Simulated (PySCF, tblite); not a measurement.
# C₄H₇Se radical: geometry, infrared bands and EPR parameters

Aim: predict the infrared bands and EPR parameters of C₄H₇Se radical (`[H]/[C]=C\[C@@H](C)[SeH]`).

Computed with tblite 0.8.0 and PySCF 2.14.0, with density-fitted response routines of our own, on a single molecule in the gas phase. Atoms are numbered from 0 throughout.

### Step 1. The starting structure

12 atoms, charge 0, multiplicity 2; geometry from: force field or distance geometry start.

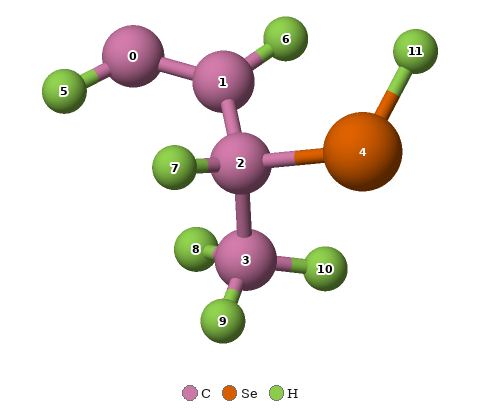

The starting geometry (carbon pink, selenium orange, hydrogen green), atoms numbered.

### Step 2. Optimising the geometry with GFN2-xTB

The job: settings as JSON, then the geometry in Å.

```
{"job": {"kind": "relax", "xc": "GFN2-xTB", "basis": "xTB"}, "charge": 0, "multiplicity": 2}
C     -1.413000    -1.625000     0.017800
C     -0.271600    -1.060700     0.333700
C      0.270200     0.073500    -0.433600
C     -0.327800     1.339200     0.154300
Se     2.175800     0.238700    -0.345300
H     -2.065600    -1.329300    -0.792800
H      0.268000    -1.478000     1.194200
H     -0.108300    -0.024900    -1.453100
H     -1.329800     1.066400     0.530600
H     -0.361000     2.102500    -0.613700
H      0.327800     1.650700     1.014500
H      2.836400    -0.953800     0.367500
```

Command:

```console
OMP_NUM_THREADS=1 python probes_run.py task.json out
```

The driver reads the jobs from task.json and runs them one after another.

The program printed:

```text
step      E/eV     max force
  0    -412.02182    2.781
  1    -412.19850    1.392
  2    -412.29393    1.243
  3    -412.35749    0.483
  4    -412.39563    0.497
  5    -412.42170    0.454
  6    -412.44078    0.419
  7    -412.45992    0.366
  8    -412.47412    0.371
  9    -412.48490    0.318
 10    -412.49236    0.212
 11    -412.49766    0.248
 12    -412.50368    0.263
 13    -412.51225    0.315
 14    -412.52200    0.294
 15    -412.53150    0.296
 16    -412.54061    0.244
 17    -412.54814    0.271
 18    -412.55546    0.318
 19    -412.56242    0.223
 20    -412.56731    0.188
 21    -412.57173    0.221
 22    -412.57662    0.262
 23    -412.58069    0.201
 24    -412.58381    0.159
 25    -412.58668    0.148
 26    -412.59004    0.188
 27    -412.59411    0.196
 28    -412.59875    0.184
 29    -412.60433    0.194
 30    -412.61269    0.269
 31    -412.62554    0.375
 32    -412.63980    0.383
 33    -412.64950    0.356
 34    -412.63021    0.657
 35    -412.65921    0.176
 36    -412.66136    0.149
 37    -412.66747    0.143
 38    -412.67040    0.162
 39    -412.67351    0.160
 40    -412.67619    0.142
 41    -412.67928    0.111
 42    -412.68194    0.108
 43    -412.68436    0.138
 44    -412.68745    0.153
 45    -412.69090    0.274
 46    -412.69359    0.214
 47    -412.69815    0.082
 48    -412.69986    0.088
 49    -412.70085    0.099
 50    -412.70232    0.105
 51    -412.70427    0.110
 52    -412.70623    0.110
 53    -412.70743    0.096
 54    -412.70808    0.061
 55    -412.70855    0.061
 56    -412.70916    0.091
 57    -412.71014    0.148
 58    -412.71133    0.158
 59    -412.71229    0.102
 60    -412.71293    0.064
 61    -412.71365    0.072
 62    -412.71462    0.107
 63    -412.71562    0.101
 64    -412.71639    0.065
 65    -412.71700    0.064
 66    -412.71764    0.079
 67    -412.71829    0.091
 68    -412.71876    0.061
 69    -412.71898    0.061
 70    -412.71915    0.054
 71    -412.71929    0.053
 72    -412.71953    0.040
 73    -412.71961    0.022
 74    -412.71967    0.017
 75    -412.71972    0.017
 76    -412.71979    0.019
 77    -412.71986    0.019
 78    -412.71992    0.016
 79    -412.71997    0.012
 80    -412.71999    0.010
```

Step by step: (not every step is listed)

```tsv
step	energy from step 0 (eV)	largest force (eV/Å)
0	0.0000	2.7808
1	-0.1767	1.3917
2	-0.2721	1.2434
3	-0.3357	0.4833
4	-0.3738	0.4972
5	-0.3999	0.4537
6	-0.4190	0.4191
7	-0.4381	0.3659
8	-0.4523	0.3708
14	-0.5002	0.2941
20	-0.5455	0.1882
26	-0.5682	0.1880
32	-0.6180	0.3826
38	-0.6486	0.1618
44	-0.6656	0.1529
50	-0.6805	0.1049
56	-0.6873	0.0913
62	-0.6928	0.1070
68	-0.6969	0.0608
74	-0.6979	0.0168
75	-0.6979	0.0169
76	-0.6980	0.0192
77	-0.6980	0.0193
78	-0.6981	0.0156
79	-0.6981	0.0121
80	-0.6982	0.0100
```

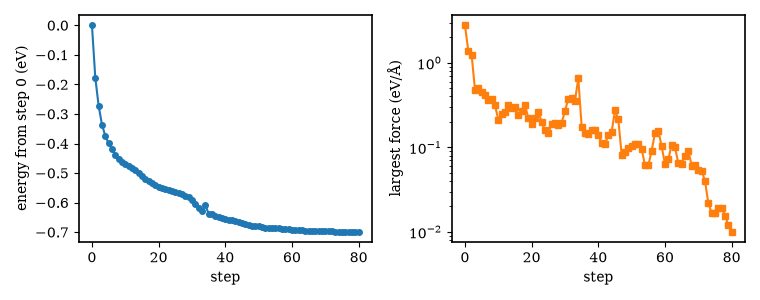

Energy and largest force along the relaxation.

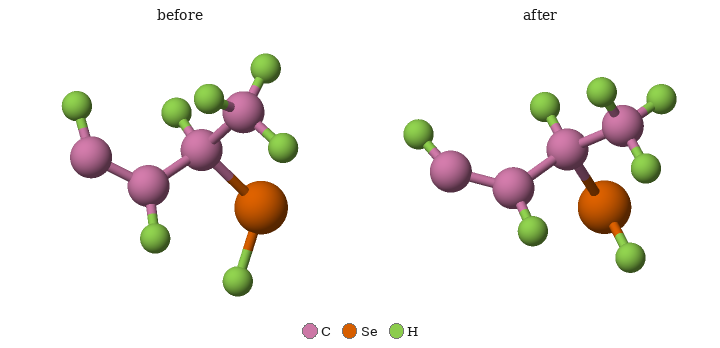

Before and after, at one scale.

Close pairs (by a distance rule), those that changed most:

```tsv
bond	before (Å)	after (Å)	change (Å)
Se4–H11	1.538	1.450	-0.089
C2–Se4	1.915	1.997	+0.082
C1–C2	1.473	1.520	+0.048
C3–H10	1.126	1.089	-0.036
C0–C1	1.312	1.289	-0.023
C0–H5	1.082	1.065	-0.017
C3–H8	1.105	1.089	-0.016
C1–H6	1.098	1.085	-0.013
```

The end geometry stands in the next job.

### Step 3. Vibrational analysis with GFN2-xTB

The job: settings as JSON, then the geometry in Å.

```
{"job": {"kind": "ir", "xc": "GFN2-xTB", "basis": "xTB"}, "charge": 0, "multiplicity": 2}
C     -1.318978    -1.923913    -0.070505
C     -0.415631    -1.100377     0.338283
C      0.110896     0.075254    -0.469078
C     -0.113930     1.387651     0.259085
Se     2.049143    -0.204228    -0.860368
H     -1.891902    -2.106388    -0.949879
H      0.018420    -1.170841     1.329974
H     -0.353716     0.092258    -1.458965
H     -1.181163     1.545159     0.408036
H      0.284203     2.218302    -0.321132
H      0.373551     1.377746     1.233006
H      2.440304    -0.191307     0.535516
```

The program printed:

```text
mode    cm-1     km/mol
  1      78.3      0.21
  2     172.0     17.11
  3     226.2      0.12
  4     233.3      4.13
  5     250.3      1.54
  6     291.3      0.19
  7     389.5      2.57
  8     516.7      0.90
  9     623.3      3.99
 10     698.3     27.37
 11     731.7    129.77
 12     877.9      6.40
 13     924.0     22.80
 14    1007.8     24.05
 15    1060.4      9.05
 16    1078.1      5.21
 17    1162.9     32.31
 18    1225.2      8.21
 19    1262.0      5.79
 20    1401.7      6.65
 21    1478.8      2.50
 22    1482.5      7.03
 23    1705.1      3.91
 24    2026.8    411.47
 25    2938.3     20.17
 26    2993.4     15.47
 27    3016.7     31.40
 28    3019.3     22.24
 29    3024.3      7.08
 30    3192.1     17.55
```

Which atoms move in the most intense modes:

```tsv
cm⁻¹	km/mol	atoms
698	27.4	H11 71 %, C2 10 %
732	129.8	H5 52 %, C0 26 %
924	22.8	H6 51 %, H5 33 %
1008	24.1	H8 30 %, H7 21 %, C3 15 %, C2 12 %
1163	32.3	H7 59 %, H6 19 %, C2 12 %
2027	411.5	H11 99 %
3017	31.4	H10 58 %, H8 33 %
3019	22.2	H8 41 %, H9 28 %, H10 23 %
```

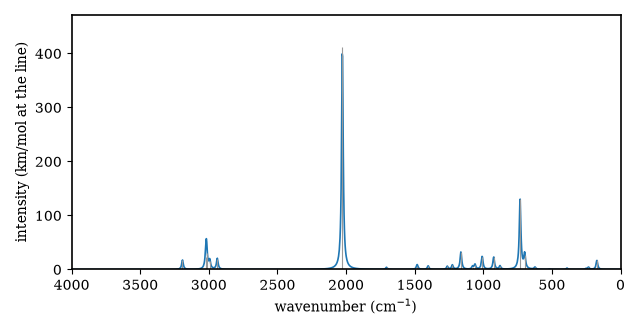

The infrared spectrum from these modes, unscaled. Lines are broadened to a width of 14 cm⁻¹ (Lorentzian).

### Step 4. EPR parameters: B3LYP/def2-TZVP-core+pcH-1

The job, as its differences from that of step 3:

```diff
@@ -1,2 +1,2 @@
-{"job": {"kind": "ir", "xc": "GFN2-xTB", "basis": "xTB"}, "charge": 0, "multiplicity": 2}
+{"job": {"kind": "epr", "basis": "pcH-1"}, "charge": 0, "multiplicity": 2}
 C     -1.318978    -1.923913    -0.070505
```

With the program's defaults for keys left out, this is: UKS B3LYP, def2-TZVP-core on Se, pcH-1 on C H, non-relativistic, mean-field spin-orbit, GIAO.

The program printed:

```text
UKS, coarse grid
  cycle   1  E = -2558.08415296  |g| = 1.46e+00
  cycle   2  E = -2558.09118423  |g| = 5.81e-01
  cycle   3  E = -2558.12278178  |g| = 3.15e-01
  cycle   4  E = -2558.14878194  |g| = 6.94e-02
  cycle   5  E = -2558.15128391  |g| = 2.13e-02
  cycle   6  E = -2558.15150838  |g| = 6.34e-03
  cycle   7  E = -2558.15154179  |g| = 3.04e-03
  cycle   8  E = -2558.15155320  |g| = 1.44e-03
  cycle   9  E = -2558.15155815  |g| = 7.49e-04
UKS, final grid
  cycle   1  E = -2558.15165063  |g| = 6.15e-04
  cycle   2  E = -2558.15165069  |g| = 7.85e-04
  cycle   3  E = -2558.15165106  |g| = 1.55e-04
  cycle   4  E = -2558.15165112  |g| = 1.24e-04
  cycle   5  E = -2558.15165116  |g| = 4.19e-05
  cycle   6  E = -2558.15165116  |g| = 1.85e-05
E = -2558.15165116 Eh   <S^2> = 0.7590 (exact 0.7500)
g shifts (ppm)      1          2          3
  rmc          -148       -148       -148
  gc              4        -10         17
  oz_so        -218       2483       4485
  total        -362       2324       4355
hyperfine (MHz)  atom isotope    a_iso     a_fc   dipolar eigenvalues
    0   13C     314.96     315.08    -81.50    -59.74    141.24
    1   13C     -17.52     -17.51    -19.21      2.09     17.12
    2   13C      99.67      99.54     -8.07     -7.34     15.40
    3   13C      -2.42      -2.44     -0.81     -0.73      1.54
    4  77Se      -3.47      -3.70     -6.22     -3.34      9.55
    5    1H      35.61      35.60    -32.36     -6.97     39.34
    6    1H     103.83     103.83     -6.19     -5.36     11.55
    7    1H      -4.81      -4.83     -6.19     -1.68      7.87
    8    1H       0.46       0.46     -1.71     -1.12      2.83
    9    1H       3.63       3.63     -1.20     -0.69      1.89
   10    1H      -0.19      -0.21     -1.43     -0.84      2.27
   11    1H      -0.50      -0.52     -1.24     -0.76      2.00
```

Run time: 2.7 min. Hardware: 1 thread of Arm Neoverse N1, shared host; peak memory 0.99 GiB.

Principal g values 2.00196, 2.00464, 2.00667; g(iso) = 2.00442, against 2.00232 for a free electron.

Hyperfine couplings; where a row names several nuclei, a(iso) is their mean (it holds for fast rotation or exchange) and the dipolar term the largest among them:

```tsv
nuclei	isotope	a(iso) (MHz)	a(iso) (G, at g = 2.0023)	largest dipolar term (MHz)
C0	13C	315.0	112.4	141.2
H6	1H	103.8	37.0	11.5
C2	13C	99.7	35.6	15.4
H5	1H	35.6	12.7	39.3
C1	13C	-17.5	-6.3	-19.2
H7	1H	-4.8	-1.7	7.9
Se4	77Se	-3.5	-1.2	9.6
C3	13C	-2.4	-0.9	1.5
H8, H9, H10	1H	1.3	0.5	2.8
H11	1H	-0.5	-0.2	2.0
```

Mulliken spin populations:

```tsv
atom	value (e)
C0	1.04
C1	-0.16
C2	0.07
C3	0.00
Se4	0.01
H5	0.00
H6	0.04
H7	0.00
H8	0.00
H9	0.00
H10	0.00
H11	0.00
```

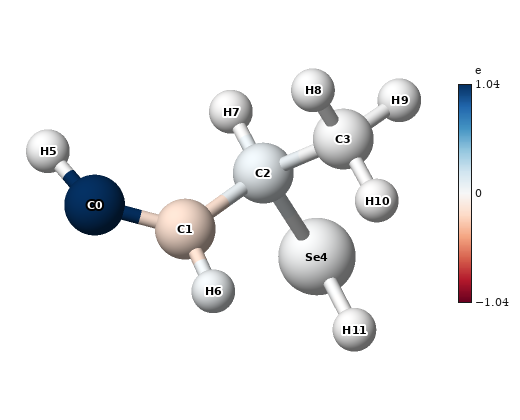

Mulliken spin populations, as colours on the atoms.

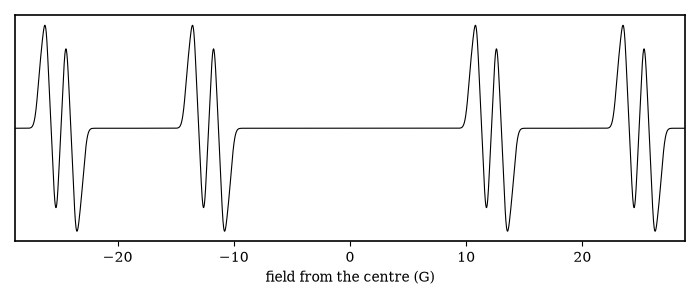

First-order isotropic spectrum (first derivative, main isotopes with spin only, couplings over 0.8 MHz, Gaussian width 0.3 G; couplings of the frozen geometry, rotation of groups not averaged beyond the rows shown).

Orbitals, density, ELF and potential are computed afterwards from the orbital file.

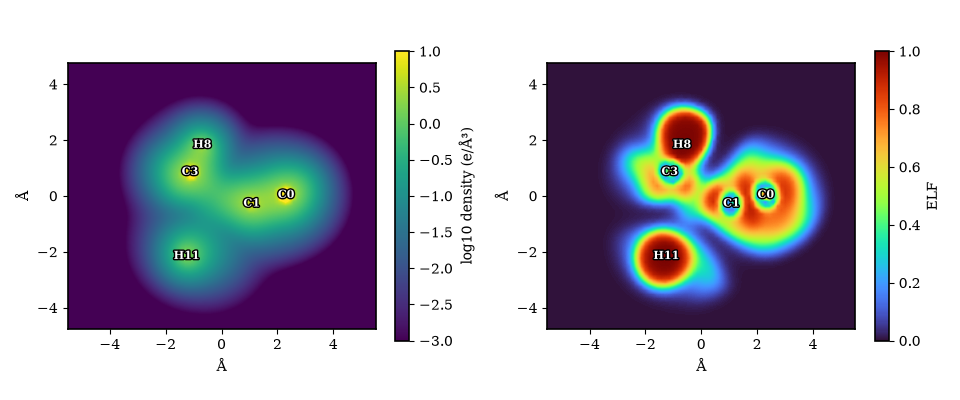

Density (left) and ELF (right) in a plane through or near 5 of the atoms.

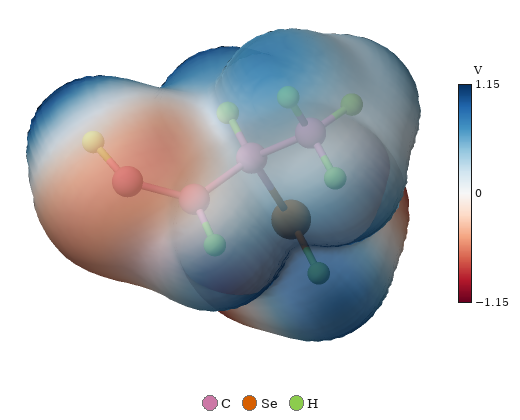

Electrostatic potential on the surface of density 0.002 e/bohr³; red is low, blue high. It runs from -0.95 V near Se4 to 1.15 V near H5.

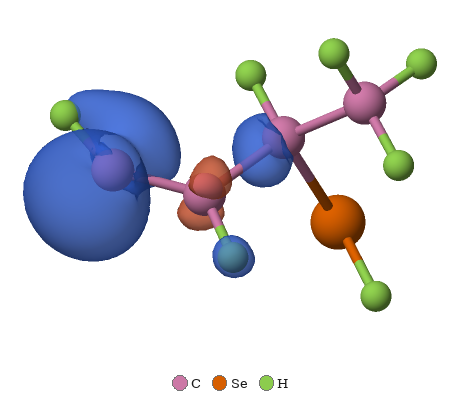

Spin density at ±0.05 e/Å³ (alpha excess blue, beta excess red).

### Step 5. Summary of results

| quantity | value |
| --- | --- |
| strongest single infrared mode (GFN2-xTB) | 2027 cm⁻¹, 411 km/mol |
| zero-point energy (GFN2-xTB) | 55.9 kcal/mol |
| g(iso) (B3LYP) | 2.00442 |
| ⟨S²⟩ | 0.759 (exact 0.75) |
| largest a(iso) (averaged by class) | 13C on C0, 315.0 MHz |
| potential on the surface of density 0.002 e/bohr³, 1st and 99th percentile | -0.95 V and 1.15 V |

In words: Relaxing lowered the energy by 0.698 eV in 80 steps; the close pair that moved most is Se4–H11, from 1.538 to 1.450 Å. No mode is imaginary among the 30: a minimum at this level. The strongest single mode, at 2027 cm⁻¹, moves mainly H11. GFN2-xTB is a fitted tight-binding method: band positions and strengths are rough. Its intensities can rank the bands wrongly. C0 carries the largest spin population, 1.04 e. The isotropic g lies 2.1 ppt above the free-electron value. The hyperfine terms hold no scalar relativity, which the heavier nuclei need. These values are for one conformer; the search (at its own cheap level) found 1 more, at 0.70 kcal/mol, and measured spectra average over such forms.
